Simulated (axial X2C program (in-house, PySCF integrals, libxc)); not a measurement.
## Relativistic diatomic calculation, with input and output: SgCl⁻

SgCl⁻, single determinant with M_S = 2 and |Λ| = 1 (not the lowest found). Computed at this level: PBE0, spin-free X2C-1e, Sg dyall-acv3z, Cl dyall-av3z (cores contracted) (axial X2C program (in-house, PySCF integrals, libxc)).

**Input**
```
{"zs": [106, 17], "q": -1, "bas": ["dyall-acv3z", "dyall-av3z"], "levels": ["PBE0", "HF", "B3LYP"], "cc": true, "r0": 2.42, "thr": -1.0, "nmax": 90, "npts": 10, "nst": 2, "ntry": 6}
```

The line is the task of a batch: nuclear charges, charge, bases, the levels to run, a first guess of the distance and further settings. This report covers PBE0 without spin-orbit coupling. The log is that of the reference distance 2.46 Å.

Launched within a batch (the task file carries these settings):
```bash
python <driver script> task.json out
```

**Log**
```
spin-free X2C-1e  PBE0
basis functions 293  fitting functions 1301  grid points 5080
iter        total energy     max residual
   1     -40991.257043166     2.86e+01
   2     -40994.898265983     3.96e-02
   3     -40994.470025696     1.12e-01
   4     -40994.938454057     2.58e-02
   5     -40994.962069677     4.15e-03
   6     -40994.962687449     5.20e-03
   7     -40994.963302632     4.32e-04
   8     -40994.963312065     2.41e-04
   9     -40994.963314722     1.22e-04
  10     -40994.963315287     4.35e-05
  11     -40994.963315417     1.30e-05
  12     -40994.963315437     4.53e-06
  13     -40994.963315440     1.21e-06
  14     -40994.963315440     2.52e-07
converged
one-electron -56139.90721423  Coulomb 15426.40971491  exact exchange -164.11288138  xc functional -504.98599738  nuclear repulsion 387.63306263
```

**The points of the curve**

| R (Å) | E (hartree) | dipole (D; origin at the first atom, positive when the second is positive) | highest filled (eV) | lowest empty (eV) |
| --- | --- | --- | --- | --- |
| 2.312 | −40994.959157 | 0.15 | 0.66 | 1.81 |
| 2.386 | −40994.962174 | −0.76 | 0.55 | 1.85 |
| 2.460 | −40994.963315 | −1.63 | 0.43 | 1.86 |
| 2.546 | −40994.963038 | −2.62 | 0.28 | 1.88 |
| 2.632 | −40994.961660 | −3.56 | 0.13 | 1.89 |

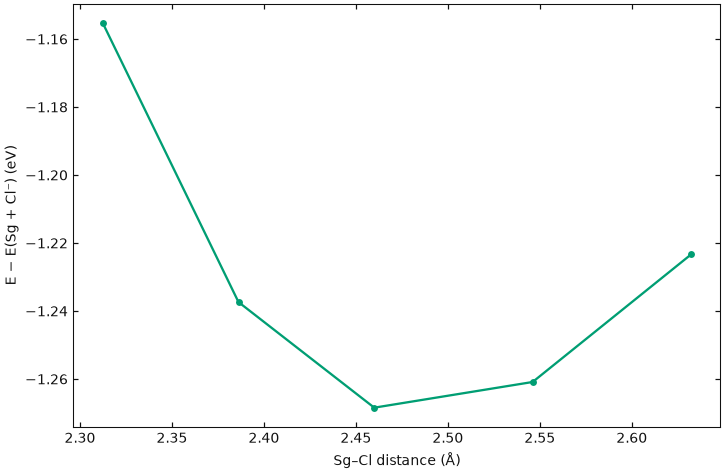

*Energy at 5 bond lengths, for one set of occupations held fixed; the line joins the points.*

A polynomial of degree 3 through 5 points gives rₑ = 2.485 Å, ωₑ = 222.6 cm⁻¹ and Bₑ = 0.08821 cm⁻¹. The minimum lies 1.27 eV below Sg + Cl⁻, each computed as one determinant at the same level.

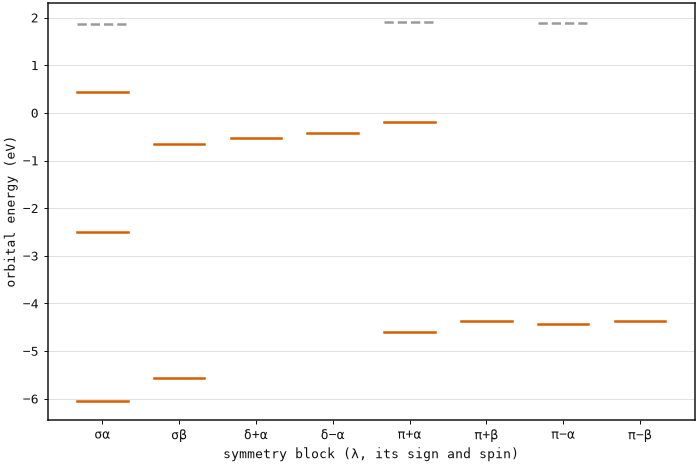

*Orbital energies near the frontier at 2.46 Å, filled (solid) and empty (dashed); a label such as π−α means λ = −1 and α spin.*

The highest filled orbital (σα; 53 % Sg d, 30 % Sg p) lies at 0.43 eV, the lowest empty one (σα; 99 % Sg p) at 1.86 eV. A filled level above zero is held only by the finite basis .

**Results in brief**

- outcome: converged; a filled level lies above zero
- bond length rₑ: 2.485 Å
- ωₑ: 222.6 cm⁻¹
- energy at the minimum: −40994.96338 hartree
- depth below the fragments: 1.27 eV
- largest ⟨S²⟩ along the curve: 6.02
- hardware: 1 thread of Arm Neoverse V2, 24 GiB of memory available, shared host
- wall time: 7.5 s

**Notes**

The highest filled level (PBE0, up to 0.66 eV) lies above zero. That is common for anions, where the functional's self-interaction leaves the outer electrons unbound; only the finite basis holds them, so such levels depend on it. Limits: 5 of the 10 points asked for were kept.
